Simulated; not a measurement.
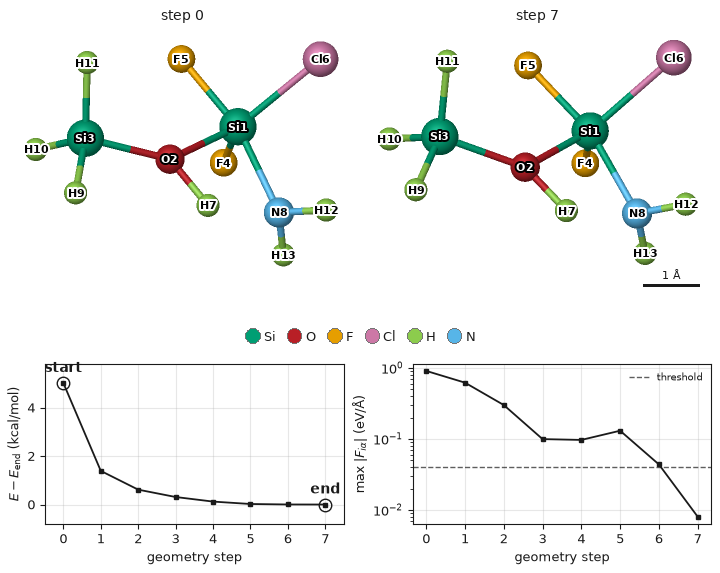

First and last geometry of a constrained relaxation of Si2NH6OClF2, with the history of the run. A ball-and-stick model, seen at a tilt.

The reaction that was planned forms Si1–N8, O2–H7 and breaks Si1–O2, H7–N8 (atoms numbered from 1 in input order).

Level of theory: RKS PBE0-D4/def2-SVP. Settings: held fixed: the distance between atoms 1 (Si) and 8 (N), the distance between atoms 2 (O) and 7 (H), the distance between atoms 1 (Si) and 2 (O), the distance between atoms 7 (H) and 8 (N), counting from 1; force threshold 0.04 eV/Å; at most 150 steps.

**Did the run converge, and what did it change?**

It converged. After 7 geometry steps the energy has fallen by 5.02 kcal/mol. Largest force component left free by the constraints: 0.91 eV/Å at the start, 0.008 eV/Å at the end. H9 moves most after the best rigid fit: 0.27 Å. By element the largest moves are H 0.27 Å, F 0.22 Å, O 0.15 Å, Cl 0.10 Å, Si 0.09 Å, N 0.06 Å. Among the contacts that change: O2–Si3 1.656 → 1.715 Å, Si1–Cl6 2.029 → 2.081 Å, Si3–H10 1.457 → 1.483 Å, Si3–H9 1.464 → 1.489 Å. Among the angles between lasting bonds that change: F4–Si1–Cl6 129.2° → 119.9°, Si3–O2–H7 136.0° → 144.2°, Si1–O2–Si3 138.5° → 130.8°. The run took about 80 core-seconds on a shared host.

```
step  E − E(0), kcal/mol  largest force component, eV/Å
   0                0.00                         0.9077
   1               -3.63                         0.6201
   2               -4.40                         0.3001
   3               -4.71                         0.0994
   4               -4.89                         0.0968
   5               -4.99                         0.1305
   6               -5.01                         0.0437
   7               -5.02                         0.0080
```

Hardware used: 4 threads of AMD EPYC 7R13. The machine was shared with other jobs. The program was a development build.
